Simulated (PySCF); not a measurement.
## Electronic structure of C8H14AlN in real space

```csv
atom,x (Å),y (Å),z (Å)
C,-1.5408,2.8395,-0.2317
C,-1.3694,1.6547,-0.3232
C,-1.2111,0.2278,-0.4026
Al,0.6864,-0.4221,-0.6848
N,2.0698,0.0070,0.3730
C,3.3747,-0.6110,0.2309
C,2.0266,0.9985,1.4345
C,-2.0614,-0.4948,-1.4825
C,-2.4591,-1.5254,-0.4235
C,-1.9935,-0.5727,0.6795
H,-1.6615,3.8795,-0.1650
H,0.9186,-1.3805,-1.8699
H,3.6705,-1.1344,1.1481
H,3.3293,-1.3347,-0.5864
H,4.1463,0.1325,-0.0011
H,2.7397,1.8099,1.2470
H,1.0209,1.4214,1.4789
H,2.2672,0.5516,2.4065
H,-2.8975,0.1050,-1.8399
H,-1.5087,-0.8895,-2.3440
H,-1.8290,-2.4160,-0.4769
H,-3.5052,-1.8266,-0.4006
H,-1.4110,-1.0097,1.4934
H,-2.8133,0.0097,1.1018
```

Geometry: GFN2-xTB.

The calculation used PBE0/pcSseg-1, SCF density, gas phase, non-relativistic in PySCF.

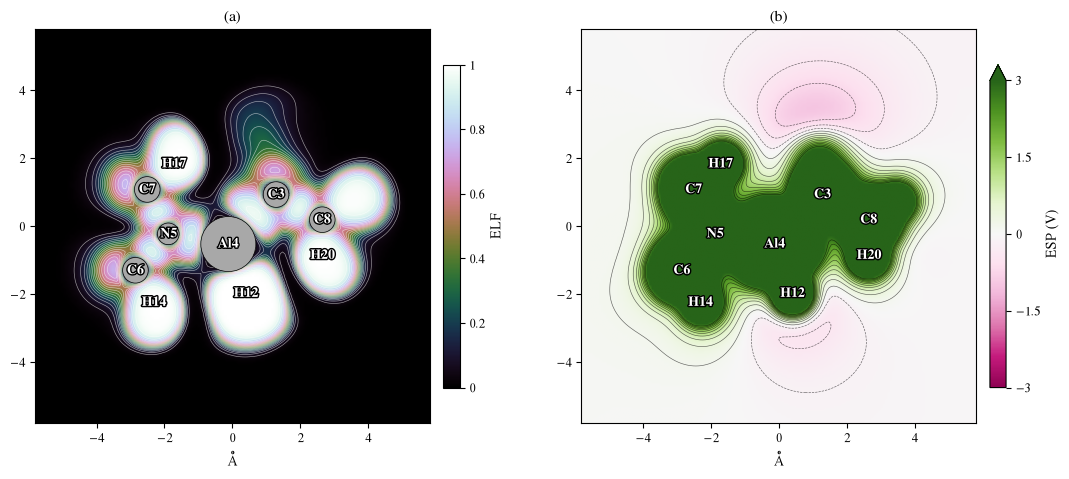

Figure 1. (a) electron localisation function; (b) electrostatic potential on the plane of atoms N5, Al4 and H12. Grey discs cover the atomic cores in the ELF map.

Read the bonding off the picture.

Answer. Atoms in the plane: C, Al, N and H. C–N (1.45 Å): the ELF peaks at about 0.90 between the atoms, as expected for a shared electron pair. Al–N (1.79 Å): the ELF peaks at about 0.90 in the valence shell of N, 0.7 Å from its nucleus, and is about 0.65 at the midpoint. C–Al (2.03 Å): the ELF peaks at about 0.95 between the atoms, as expected for a shared but strongly polarised pair. Al–H (1.54 Å): the ELF climbs to about 1 towards the hydrogen. In this plane, outside the dense part of the molecule, the potential is most negative (−1.0 V) near C2, which lies off the plane.

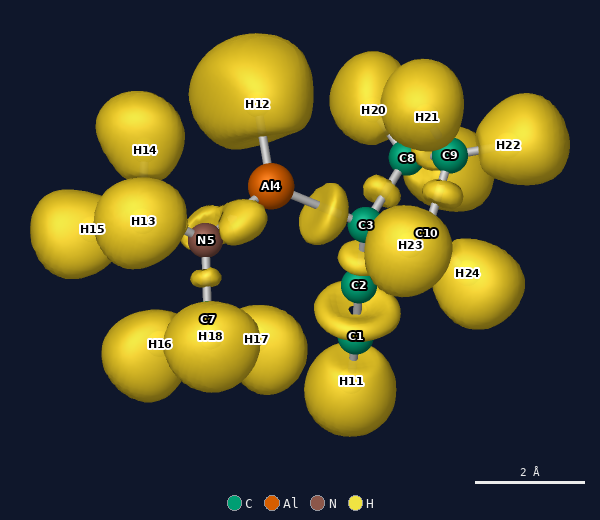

Figure 2. Isosurface of the ELF at 0.85 (yellow), seen at a tilt. Only the valence region is drawn (cores and ρ < 0.01 e/Å³ removed).

What do the ELF domains correspond to?

Answer. At this value the surface marks out one region between bonded Al–C atoms (shared pairs), six regions between bonded C–C atoms (shared pairs), two regions between bonded C–N atoms (shared pairs), 14 regions around hydrogen nuclei and one lobe of the valence shell of N pointing towards Al.


C–C (1.20 Å): the ELF peaks at about 0.85 between the atoms; a short, multiple covalent bond.

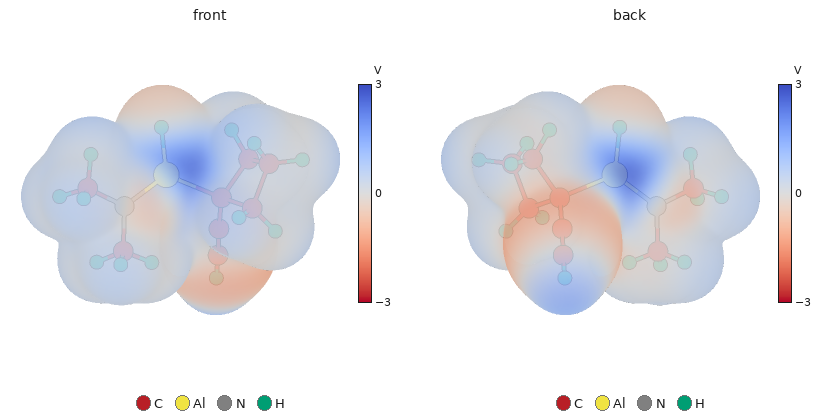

Figure 3. The electrostatic potential painted on the density surface at 0.002 e/bohr³, seen from the front and from behind; the colour scale runs from red (negative) to blue (positive).

Which sites attract a positive test charge, and which a negative one?

Answer. A positive charge is drawn to the negative regions and a negative charge to the positive ones. The most negative region (about −1.0 V) lies over C1 and C2, the most positive (about +2.2 V) over Al4.

What dipole moment does the calculation give?

Answer. Its dipole moment is 1.11 D.

Time and hardware: the PBE0/pcSseg-1 NMR shielding run behind this (24 atoms in its input) took 2.3 min of wall time on one thread of Arm Neoverse N1, with a peak memory of 1.1 GiB. The host was shared with other jobs.
